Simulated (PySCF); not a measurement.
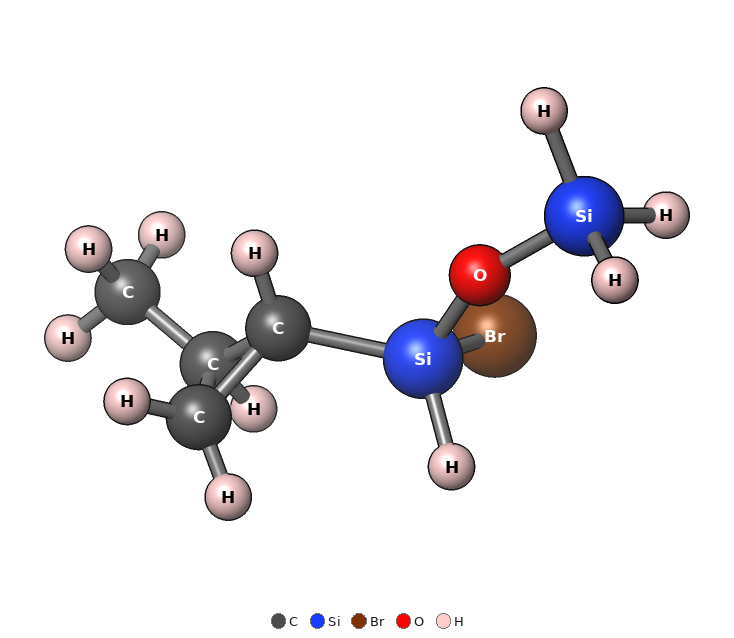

The geometry was computed by an optimisation with GFN2-xTB. No frequency run is at hand to confirm it as a minimum. Level of theory: PBE0/pcSseg-1, gas phase (PySCF 2.14.0).

> Give the dipole moment at this level.

1.64 D.

> What is the HOMO–LUMO gap?

8.11 eV.

> Give the HOMO energy (Kohn–Sham orbital) at this level.

−7.94 eV.

The geometry is semi-empirical. Around Br, Si such bond lengths and angles can be off by a tenth of an ångström or more and by several degrees, and values that hang on the shape move with them.

The PBE0/pcSseg-1 NMR shielding run behind this (19 atoms in its input) took 2 min of wall time on one thread of Arm Neoverse N1, with a peak memory of 1.1 GiB. The host was shared with other jobs.
